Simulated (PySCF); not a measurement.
**One shape, several levels: RbBr (SMILES [Br][Rb])**

We compute a comparison of 6 runs (HF/STO-3G, HF/3-21G, B3LYP/def2-TZVP, CAM-B3LYP/def2-TZVP, r2SCAN/def2-TZVP, revPBE/def2-TZVP) of RbBr. Input form: a Python script.

The calculation is run with PySCF 2.14.0.

1 further run of the same task is left out (set aside as unsound or not needed).

## Step 1: Starting point

RbBr: 2 atoms, total charge 0, spin state singlet. SMILES: `[Br][Rb]`. The Br1–Rb2 distance was set to 3.386 Å, away from the relaxed value.

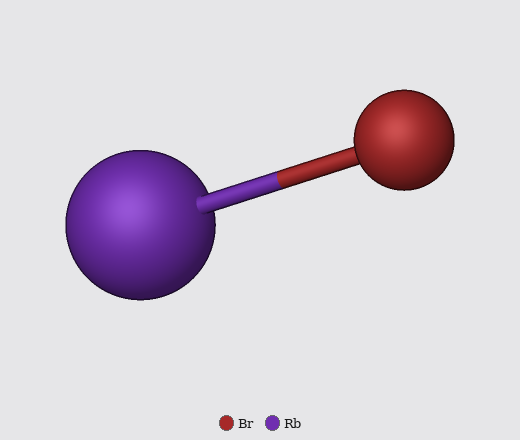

The structure, seen from a chosen angle (bromine red, rubidium purple).

## Step 2: A single-point energy at HF/STO-3G (run 1)

Contents of calc.py:

```python
from pyscf import gto, scf

mol = gto.M(
    atom='''
Br   0.000000   0.000000  -0.441756
Rb   0.000000   0.000000   2.944744
''',
    max_memory=1860,
    verbose=3,
    basis='sto-3g',
    spin=0,
)

mf = scf.RHF(mol)
mf.conv_tol = 1e-10
mf.kernel()
if not mf.converged:
    mf = mf.newton().run(mf.mo_coeff, mf.mo_occ)

energy = mf.e_tot
print(f'total energy: {energy:.8f} hartree')
```

Command:

```sh
OMP_NUM_THREADS=1 python calc.py
```

What it wrote:

```text
converged SCF energy = -5452.37606760317
total energy: -5452.37606760 hartree
```

It took 0.58 s on 1 thread of Arm Neoverse V2, shared host; peak memory 0.12 GiB.

## Step 3: A single-point energy at HF/3-21G (run 2)

Contents of calc.py:

```python
from pyscf import gto, scf

system = gto.Mole()
system.atom = '''
Br     0.000000     0.000000    -0.834798
Rb     0.000000     0.000000     5.564760
'''
system.basis = '3-21g'
system.verbose = 4
system.max_memory = 1860
system.charge = 0
system.unit = 'bohr'
system.build()

mf = scf.RHF(system)
mf.conv_tol = 1e-10
mf.kernel()
if not mf.converged:
    mf = mf.newton().run(mf.mo_coeff, mf.mo_occ)

e_tot = mf.e_tot
print('Final energy', e_tot)
```

Command:

```sh
OMP_NUM_THREADS=1 python calc.py
```

What it wrote:

```text
PySCF version 2.14.0

[INPUT] num. atoms = 2
[INPUT] num. electrons = 72
[INPUT] charge = 0
[INPUT] spin (= nelec alpha-beta = 2S) = 0
[INPUT] symmetry False subgroup None
[INPUT] Mole.unit = bohr
[INPUT] Symbol           X                Y                Z      unit          X                Y                Z       unit  Magmom
[INPUT]  1 Br     0.000000000000   0.000000000000  -0.441756077322 AA    0.000000000000   0.000000000000  -0.834798000000 Bohr   0.0
[INPUT]  2 Rb     0.000000000000   0.000000000000   2.944744176239 AA    0.000000000000   0.000000000000   5.564760000000 Bohr   0.0

nuclear repulsion = 202.357725330406
number of shells = 22
number of NR pGTOs = 120
number of NR cGTOs = 48
basis = 3-21g
ecp = {}

******** <class 'pyscf.scf.hf.RHF'> ********
method = RHF
initial guess = minao
damping factor = 0
level_shift factor = 0
DIIS = <class 'pyscf.scf.diis.CDIIS'>
diis_start_cycle = 1
diis_space = 8
diis_damp = 0
SCF conv_tol = 1e-10
SCF conv_tol_grad = None
SCF max_cycles = 50
direct_scf = True
direct_scf_tol = 1e-13
Set gradient conv threshold to 1e-05
Initial guess from minao.
init E= -5478.43507119071
  HOMO = -0.439577860204961  LUMO = -0.0759838444498435  gap/eV = 9.89390
cycle= 1 E= -5484.78900529459  delta_E= -6.35  |g|= 0.33  |ddm|= 0.943
  HOMO = -0.190558173803669  LUMO = -0.0249036392200943  gap/eV = 4.50769
cycle= 2 E= -5484.82526016723  delta_E= -0.0363  |g|= 0.086  |ddm|= 0.793
  HOMO = -0.256213223857946  LUMO = -0.0227300977470066  gap/eV = 6.35340
cycle= 3 E= -5484.82727961299  delta_E= -0.00202  |g|= 0.00586  |ddm|= 0.133
  HOMO = -0.259152373572963  LUMO = -0.0222225721839913  gap/eV = 6.44719
cycle= 4 E= -5484.82731737138  delta_E= -3.78e-05  |g|= 0.00158  |ddm|= 0.0284
  HOMO = -0.259930061646577  LUMO = -0.0220157079006893  gap/eV = 6.47398
cycle= 5 E= -5484.82732061691  delta_E= -3.25e-06  |g|= 0.000291  |ddm|= 0.00719
  HOMO = -0.259975787468825  LUMO = -0.0219961231004011  gap/eV = 6.47576
cycle= 6 E= -5484.82732082055  delta_E= -2.04e-07  |g|= 5.35e-05  |ddm|= 0.00161
  HOMO = -0.259983900186801  LUMO = -0.0219937671187127  gap/eV = 6.47604
cycle= 7 E= -5484.82732082825  delta_E= -7.7e-09  |g|= 9.03e-06  |ddm|= 0.000351
  HOMO = -0.259982607416976  LUMO = -0.021993889540876  gap/eV = 6.47600
cycle= 8 E= -5484.82732082842  delta_E= -1.71e-10  |g|= 1.32e-06  |ddm|= 5.72e-05
  HOMO = -0.259982970425039  LUMO = -0.0219938834056843  gap/eV = 6.47601
cycle= 9 E= -5484.82732082844  delta_E= -1.55e-11  |g|= 2.18e-07  |ddm|= 1.18e-05
  HOMO = -0.259982986721579  LUMO = -0.0219938872359364  gap/eV = 6.47601
Extra cycle  E= -5484.82732082843  delta_E= 9.09e-12  |g|= 8.34e-08  |ddm|= 1.47e-06
converged SCF energy = -5484.82732082843
Final energy -5484.827320828426
```

It took 0.6 s on 1 thread of Arm Neoverse V2, shared host; peak memory 0.12 GiB.

Runs 3 to 5 aren't shown in full; the table further down has their settings and results.

## Step 4: The energy at revPBE/def2-TZVP (core potential) (run 6)

Contents of geometry.xyz:

```xyz
2

Br     0.000000     0.000000    -0.441756
Rb     0.000000     0.000000     2.944744
```

Contents of job.py:

```python
from pyscf import gto, dft

molecule = gto.M(
    atom='geometry.xyz',
    verbose=3,
    ecp={'Rb': 'def2-svp'},
    basis='def2-tzvp',
    max_memory=1860,
)

mf = dft.RKS(molecule, xc='revpbe')
mf.conv_tol = 1e-10
mf.grids.level = 5
mf.kernel()
if not mf.converged:
    mf = mf.newton().run(mf.mo_coeff, mf.mo_occ)

energy = mf.e_tot
print(f'total energy: {energy:.8f} hartree')
```

Command:

```sh
OMP_NUM_THREADS=1 python job.py
```

What it wrote:

```text
converged SCF energy = -2598.13049955693
total energy: -2598.13049956 hartree
```

It took 6 s on 1 thread of Arm Neoverse V2, shared host; peak memory 0.38 GiB.

## Step 5: Overview of the runs

```csv
run,level,core potential,integration grid,energy (Eh),dipole moment (D),HOMO energy (eV),LUMO energy (eV),wall time
1,HF/STO-3G,–,–,-5452.376068,13.73,-2.75,6.24,0.58 s
2,HF/3-21G,–,–,-5484.827321,14.39,-7.07,-0.60,0.6 s
3,B3LYP/def2-TZVP (core potential),def2-svp,5,-2598.371052,12.99,-5.04,-1.98,5.7 s
4,CAM-B3LYP/def2-TZVP (core potential),def2-svp,5,-2598.432368,13.27,-6.54,-1.29,9.9 s
5,r2SCAN/def2-TZVP (core potential),def2-svp,5,-2598.328370,13.25,-4.33,-1.45,9.6 s
6,revPBE/def2-TZVP (core potential),def2-svp,5,-2598.130500,12.64,-4.10,-2.28,6 s
```

## Step 6: Summary of results

```
            quantity           value
 run 6: total energy  -2598.13050 Eh
run 6: dipole moment         12.64 D
  run 6: HOMO energy        -4.10 eV
  run 6: LUMO energy        -2.28 eV
run 6: HOMO–LUMO gap         1.82 eV
```

The dipole moment (its size) runs from 12.64 D (revPBE/def2-TZVP) to 14.39 D (HF/3-21G). The two ends differ in method and basis and core potential. The HOMO–LUMO gap runs from 1.82 eV (revPBE/def2-TZVP) to 8.99 eV (HF/STO-3G). Totals of different functionals can't be ranked against each other. Some runs of one species differ in core potentials or relativity; totals across that change don't compare. In run 1 the basis is minimal, so the values are rough. In runs 1, 2 relativity is left out where basis or elements ask for it. All runs together took 32 s, the longest 9.9 s.
